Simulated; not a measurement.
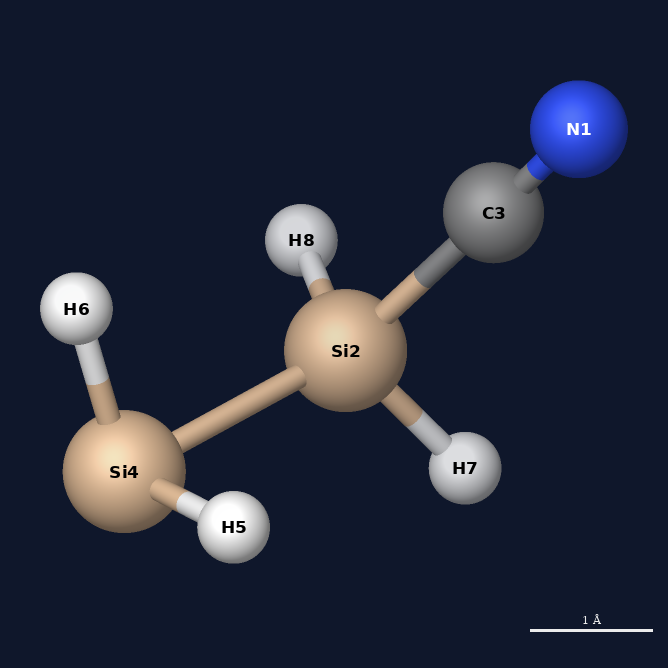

Numbered structure. State: charge −1, singlet. The geometry was computed by an optimisation with PBE-D4/def2-SVPD. No frequency run is at hand to confirm it as a minimum.

Estimate the angles C3–Si2–Si4, C3–Si2–H7, Si4–Si2–H7, H7–Si2–H8, N1–C3–Si2, Si2–Si4–H5, H5–Si4–H6.

| angle | degrees |
| --- | --- |
| C3–Si2–Si4 | 121.6 |
| C3–Si2–H7 | 99.4 |
| Si4–Si2–H7 | 115.2 |
| H7–Si2–H8 | 103.0 |
| N1–C3–Si2 | 175.6 |
| Si2–Si4–H5 | 91.7 |
| H5–Si4–H6 | 94.8 |

The run behind this (8 atoms in its input) took 26 s on 2 threads of Arm Neoverse V2. The host was shared, so the time is rough. The program was a development build.
